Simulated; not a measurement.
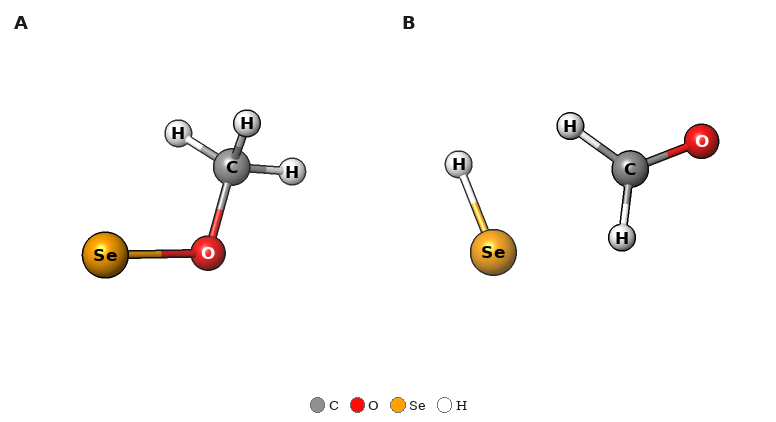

2 stationary structures of one formula. State: charge −1, singlet. Geometries: PBE0-D4/def2-TZVPD. Electronic energies: RHF-CCSD(T) (frozen core)/def2-TZVPPD, without zero-point energy. No frequency run is at hand to confirm each as a minimum.

Which is lowest in energy, and by how much?

B is lowest (C1); A lies 0.449 eV above it (Cs).

Give E(B) − E(A) in eV at these levels too: PBE0-D4/def2-TZVPD; PBE0-D4/def2-TZVPPD; B3LYP-D4/def2-TZVPPD; r2SCAN-D4/def2-TZVPPD; PBE-D4/def2-TZVPPD; RHF-CCSD(T) (frozen core)/def2-TZVPPD; ωB97M-V/def2-TZVPPD.

| level | E(B) − E(A) (eV) |
| --- | --- |
| PBE0-D4/def2-TZVPD | −0.452 |
| PBE0-D4/def2-TZVPPD | −0.454 |
| B3LYP-D4/def2-TZVPPD | −0.521 |
| r2SCAN-D4/def2-TZVPPD | −0.555 |
| PBE-D4/def2-TZVPPD | −0.539 |
| RHF-CCSD(T) (frozen core)/def2-TZVPPD | −0.449 |
| ωB97M-V/def2-TZVPPD | −0.412 |

Time and hardware: 14 timed runs behind this (inputs of 6 atoms) needed 2 to 84 s of wall time each (median 4.2 s), on 2 threads of Arm Neoverse V2. The hosts were shared, and the program was a development build.
